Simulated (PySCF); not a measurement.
**Geometry relaxation, with input and output: GaH2S (charge +1)**

The run: geometry relaxation of GaH2S, charge +1, SMILES [Ga+].S. Method and program: PBE0-D3(BJ)/def2-TZVPD geometry optimisation, gas phase (PySCF 2.14.0).

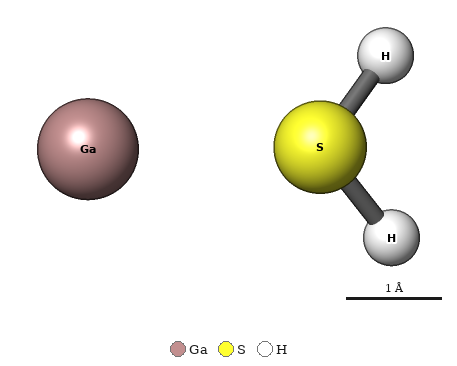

The input geometry (ball-and-stick view, seen at a tilt). Sticks mark near contacts. Bond lengths as drawn: H–S 1.32 to 1.34 Å.

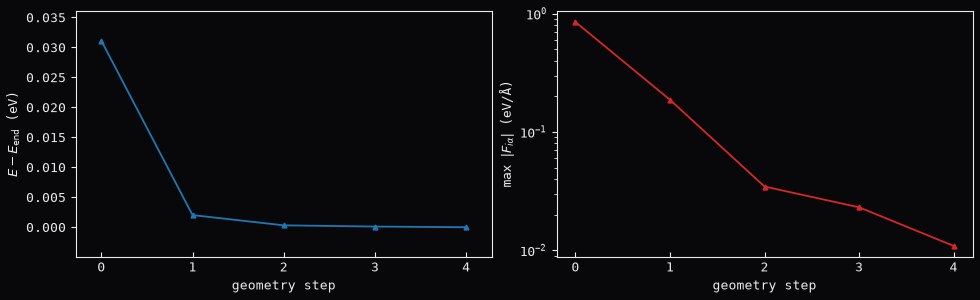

Progress of the relaxation, step by step (steps are counted from 0).

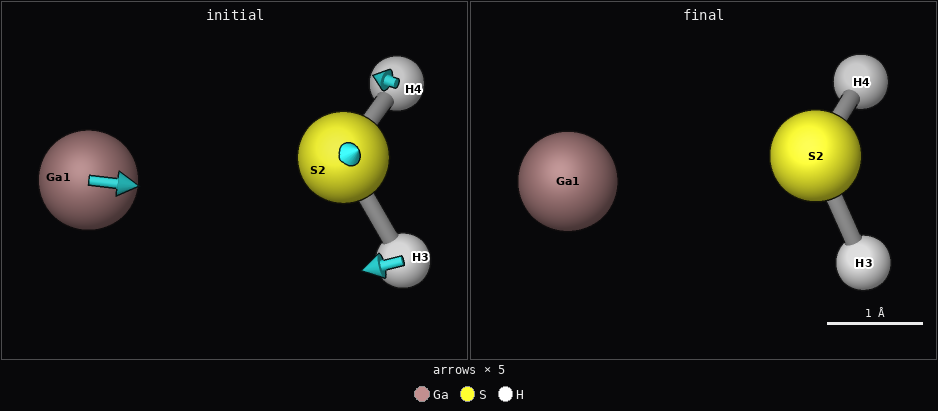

Before (left) and after (right) the relaxation, at one scale (ball-and-stick view, seen at a tilt). The teal arrows give the displacements, magnified 5 times. The atom that moves furthest after the best rigid fit is Ga1 (0.11 Å). Largest moves by element: Ga 0.11 Å, H 0.10 Å, S 0.07 Å. Distances before and after: S2–H4 1.317 → 1.347 Å, S2–H3 1.335 → 1.348 Å. Over 4 geometry steps the energy falls by 0.031 eV. Largest force component: 0.85 eV/Å at the start, 0.011 eV/Å at the end. (Atoms are counted from 1 in the order of the input.)

These pictures come from the run below.

Input file:
```
{"job": {"xc": "PBE0", "basis": "def2-TZVPD", "d3": "d3bj", "grid": 3, "kind": "geom", "shake": 0.01}, "charge": 1, "multiplicity": 1, "parts": [{"atoms": "0-0", "charge": 1, "multiplicity": 1}, {"atoms": "1-3", "charge": 0, "multiplicity": 1}]}
Ga     0.074666    -0.019380    -0.081970
S     -2.310085    -0.552761    -1.544915
H     -1.901491    -1.084604    -2.699784
H     -2.698219    -1.720317    -1.075267
```

The first line tells a small driver script what to run in PySCF; the rest is the geometry in Å.

Command:
```bash
OMP_NUM_THREADS=1 python <driver script> task.json out
```

What the program printed:
```
step   0  E = -2323.62819386  max force = 0.016534
step   1  E = -2323.62926340  max force = 0.003641
step   2  E = -2323.62932616  max force = 0.000674
step   3  E = -2323.62933371  max force = 0.000450
step   4  E = -2323.62933783  max force = 0.000212
optimisation converged
```

Trajectory as extended XYZ (Å, eV, eV/Å), 5 frames, from step=0 to step=4:
```
4
Properties=species:S:1:pos:R:3:forces:R:3 step=0 energy=-63229.14375
Ga    0.0747   -0.0194   -0.0820   -0.0544  -0.0600  -0.0640
S    -2.3101   -0.5528   -1.5449    0.0671   0.8502  -0.0729
H    -1.9015   -1.0846   -2.6998    0.1996  -0.0627  -0.2583
H    -2.6982   -1.7203   -1.0753   -0.2123  -0.7275   0.3952
4
Properties=species:S:1:pos:R:3:forces:R:3 step=1 energy=-63229.17285
Ga    0.0826   -0.1958   -0.1990   -0.0290   0.0048  -0.0051
S    -2.3740   -0.4785   -1.5361    0.0631  -0.1872  -0.0117
H    -1.8441   -1.0189   -2.6580   -0.0865   0.0268   0.1200
H    -2.6997   -1.6838   -1.0089    0.0523   0.1557  -0.1031
4
Properties=species:S:1:pos:R:3:forces:R:3 step=2 energy=-63229.17456
Ga    0.0829   -0.1946   -0.1949   -0.0190   0.0028  -0.0043
S    -2.3687   -0.4787   -1.5350    0.0346  -0.0211   0.0138
H    -1.8547   -1.0238   -2.6555   -0.0122   0.0051  -0.0086
H    -2.6946   -1.6799   -1.0166   -0.0034   0.0133  -0.0009
4
Properties=species:S:1:pos:R:3:forces:R:3 step=3 energy=-63229.17477
Ga    0.0831   -0.1935   -0.1921   -0.0130   0.0014  -0.0043
S    -2.3643   -0.4800   -1.5346    0.0231   0.0104   0.0101
H    -1.8597   -1.0246   -2.6590   -0.0033  -0.0016  -0.0121
H    -2.6941   -1.6789   -1.0161   -0.0068  -0.0102   0.0062
4
Properties=species:S:1:pos:R:3:forces:R:3 step=4 energy=-63229.17488
Ga    0.0833   -0.1921   -0.1894   -0.0046  -0.0003  -0.0033
S    -2.3588   -0.4810   -1.5338    0.0059   0.0109   0.0035
H    -1.8655   -1.0254   -2.6634    0.0016  -0.0021  -0.0035
H    -2.6942   -1.6785   -1.0153   -0.0029  -0.0085   0.0032
```

Summary:

| quantity | value |
| --- | --- |
| outcome | converged |
| total energy | −2323.629338 hartree |
| point group | Cs |
| hardware | 1 CPU thread, shared host |
| wall time | 16 s |
| peak memory | 0.51 GiB |

Hardware used: one thread of Arm Neoverse V2. The machine was shared with other jobs.
